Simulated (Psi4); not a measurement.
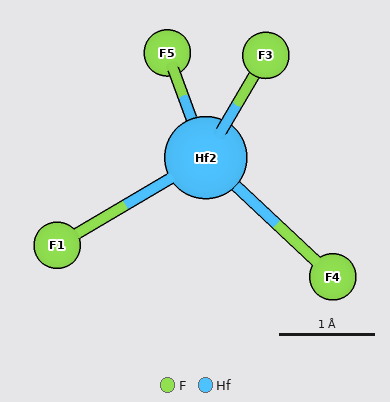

Figure 1. The structure (ball-and-stick view, seen at a tilt; atoms are numbered from 1 in the order of the input). Sticks mark near contacts. Bond lengths as drawn: F–Hf 1.90 Å.

## Energy and gradient calculation of HfF4 (charge +1)

HfF4, charge +1, multiplicity 2, computed with revPBE/def2-SVP, UKS (Psi4 1.11).

The run did not end well. The geometry is that of the parent species in another charge or spin state. The geometry comes from this level: PBE0-D4/def2-TZVP.

### Log
```
gradient() will perform analytic gradient computation.

   => Loading Basis Set <=

    Name: DEF2-SVP
    Role: ORBITAL
    Keyword: BASIS

    !!!  WARNING: ECP capability is in beta. Please check occupations closely.  !!!

         ---------------------------------------------------------
                                   SCF
                              UKS Reference
                        1 Threads,   2098 MiB Core
         ---------------------------------------------------------

  ==> Geometry <==

    Molecular point group: c1
    Full point group: C1

    Geometry (in Angstrom), charge = 1, multiplicity = 2:

       Center              X                  Y                   Z               Mass
    ------------   -----------------  -----------------  -----------------  -----------------
         F           -0.908700000000    -0.112039257701     1.661429257701    18.998403162730
         HF           0.000000000000     0.000000742299    -0.000000742299   179.946557000000
         F            1.622880000000    -0.977199257701     0.099739257701    18.998403162730
         F           -1.093180000000    -0.727679257701    -1.368970742299    18.998403162730
         F            0.379000000000     1.816910742299    -0.392190742299    18.998403162730

  Running in c1 symmetry.

  Rotational constants: A =      0.09246  B =      0.09246  C =      0.09246 [cm^-1]
  Rotational constants: A =   2772.01809  B =   2772.01406  C =   2771.99682 [MHz]
  Nuclear repulsion =  203.528571326276847

  Charge       = 1
  Multiplicity = 2
  Electrons    = 47
  Nalpha       = 24
  Nbeta        = 23

  ==> Algorithm <==

  SCF Algorithm Type is PK.
  DIIS enabled.
  MOM disabled.
  Fractional occupation disabled.
  Guess Type is SAD.
  Energy threshold   = 1.00e-09
  Density threshold  = 1.00e-06
  Integral threshold = 1.00e-12

  ==> Primary Basis <==

  Basis Set: DEF2-SVP
    Blend: DEF2-SVP
    Number of shells: 36
    Number of basis functions: 88
    Number of Cartesian functions: 97
    Spherical Harmonics?: true
    Max angular momentum: 3

  Core potential: DEF2-SVP
    Number of shells: 4
    Number of ECP primitives: 10
    Number of ECP core electrons: 60
    Max angular momentum: 3

  ==> DFT Potential <==

   => LibXC <=

    Version 7.1.2

   => Composite Functional: REVPBE <=

    revPBE GGA Exchange-Correlation Functional

    Deriv               =              1
    GGA                 =           TRUE
    Meta                =          FALSE

    Exchange Hybrid     =          FALSE
    MP2 Hybrid          =          FALSE

   => Exchange Functionals <=

    1.0000   XC_GGA_X_PBE_R

   => Correlation Functionals <=

    1.0000     XC_GGA_C_PBE

   => LibXC Density Thresholds  <==

    XC_GGA_C_PBE:  1.00E-12
    XC_GGA_X_PBE_R:  1.00E-15

   => Molecular Quadrature <=

    Radial Scheme          =       TREUTLER
    Pruning Scheme         =           NONE
    Nuclear Scheme         =       TREUTLER

    Blocking Scheme        =         OCTREE
    BS radius alpha        =              1
    Pruning alpha          =              1
    Radial Points          =             99
    Spherical Points       =            590
    Total Points           =         282610
    Total Blocks           =           2159
    Max Points             =            256
    Max Functions          =             85
    Weights Tolerance      =       1.00E-15

  ==> Integral Setup <==

  Using in-core PK algorithm.
   Calculation information:
      Number of atoms:                   5
      Number of AO shells:              36
      Number of primitives:             67
      Number of atomic orbitals:        97
      Number of basis functions:        88

      Integral cutoff                 1.00e-12
      Number of threads:                 1

  Performing in-core PK
  Using 15338972 doubles for integral storage.
  We computed 183544 shell quartets total.
  Whereas there are 222111 unique shell quartets.

  ==> DiskJK: Disk-Based J/K Matrices <==

    J tasked:                  Yes
    K tasked:                   No
    wK tasked:                  No
    Memory [MiB]:             1072
    Schwarz Cutoff:          1E-12

  Cached 100.0% of DFT collocation blocks in 0.489 [GiB].

  Minimum eigenvalue in the overlap matrix is 1.3013220754E-02.
  Reciprocal condition number of the overlap matrix is 3.4894198480E-03.
    Using symmetric orthogonalization.

  ==> Pre-Iterations <==

  SCF Guess: Superposition of Atomic Densities via on-the-fly atomic UHF (no occupation information).

   -------------------------
    Irrep   Nso     Nmo
   -------------------------
     A         88      88
   -------------------------
    Total      88      88
   -------------------------

  ==> Iterations <==

                        Total Energy        Delta E     RMS |[F,P]|

   @UKS iter SAD:  -446.37240241620452   -4.46372e+02   0.00000e+00
   @UKS iter   1:  -446.60421095708693   -2.31809e-01   8.50685e-03 ADIIS/DIIS
   @UKS iter   2:  -442.65219718198853    3.95201e+00   3.80897e-02 ADIIS/DIIS
   @UKS iter   3:  -446.46624541334251   -3.81405e+00   1.07452e-02 ADIIS/DIIS
   @UKS iter   4:  -446.40895971386379    5.72857e-02   1.09050e-02 ADIIS/DIIS
   @UKS iter   5:  -446.69192711230136   -2.82967e-01   6.55550e-03 ADIIS/DIIS
   @UKS iter   6:  -446.70906203797290   -1.71349e-02   5.96264e-03 ADIIS/DIIS
   @UKS iter   7:  -446.72165463287200   -1.25926e-02   5.58643e-03 ADIIS/DIIS
   @UKS iter   8:  -446.77771790186438   -5.60633e-02   4.06003e-03 ADIIS/DIIS
   @UKS iter   9:  -446.78484671276806   -7.12881e-03   3.69707e-03 ADIIS/DIIS
[... 81 lines of further cycles ...]
   @UKS iter  91:  -446.76270497272640    9.98408e-03   4.30658e-03 ADIIS/DIIS
   @UKS iter  92:  -446.77036590094411   -7.66093e-03   4.05037e-03 ADIIS/DIIS
   @UKS iter  93:  -446.77108878253586   -7.22882e-04   4.02020e-03 ADIIS/DIIS
   @UKS iter  94:  -446.77289722111766   -1.80844e-03   3.95429e-03 ADIIS/DIIS
   @UKS iter  95:  -446.77426077062080   -1.36355e-03   3.90884e-03 ADIIS/DIIS
   @UKS iter  96:  -446.77572033582413   -1.45957e-03   3.85613e-03 ADIIS/DIIS
   @UKS iter  97:  -446.77608049677275   -3.60161e-04   3.84261e-03 ADIIS/DIIS
   @UKS iter  98:  -446.77580044787908    2.80049e-04   3.85267e-03 ADIIS/DIIS
   @UKS iter  99:  -446.77449593700680    1.30451e-03   3.89869e-03 ADIIS/DIIS
   @UKS iter 100:  -446.77519621018854   -7.00273e-04   3.87202e-03 ADIIS/DIIS

PsiException: Could not converge SCF iterations in 100 iterations.

  Failed to converge.
```

### Standard output
```
psi4.driver.p4util.exceptions.SCFConvergenceError: Could not converge SCF iterations in 100 iterations.
```

This output came from the following input.

### Input (f4hf.py)
```python
import psi4

psi4.set_memory('2200 MB')
psi4.set_num_threads(1)
psi4.core.set_output_file('psi4.out', False)

with open('f4hf.xyz') as f:
    atoms = ''.join(f.readlines()[2:])
geom = psi4.geometry('1 2\n' + atoms + 'symmetry c1')

options = {'basis': 'def2-SVP', 'reference': 'uks', 'puream': True, 'e_convergence': 1e-09, 'd_convergence': 1e-06, 'scf_type': 'pk', 'dft_radial_points': 99, 'dft_spherical_points': 590, 'maxiter': 100, 'soscf': True, 'soscf_start_convergence': 0.001}
psi4.set_options(options)

e_tot, wfn = psi4.gradient('REVPBE', return_wfn=True)
psi4.oeprop(wfn, 'MAYER_INDICES', 'WIBERG_LOWDIN_INDICES', 'MULLIKEN_CHARGES', title='REVPBE')
print('gradient / Eh bohr^-1')
print(e_tot.np.round(6))
print(f'energy = {wfn.energy():.10f} Eh')
```

### File f4hf.xyz
```
5
F4Hf
F     -0.908700    -0.112040     1.661430
Hf     0.000000     0.000000     0.000000
F      1.622880    -0.977200     0.099740
F     -1.093180    -0.727680    -1.368970
F      0.379000     1.816910    -0.392190
```

Launch command:
```bash
python f4hf.py
```

### What the run reported

- outcome: not converged
- hardware: 1 thread of Intel Xeon @ 2.50GHz (Skylake/Cascade Lake), 189 GiB of memory available, shared host
- wall time: 3 min
- peak memory: 0.84 GiB

The run did not converge: “psi4.driver.p4util.exceptions.SCFConvergenceError: Could not converge SCF iterations in 100 iterations.” Its last values are not results.
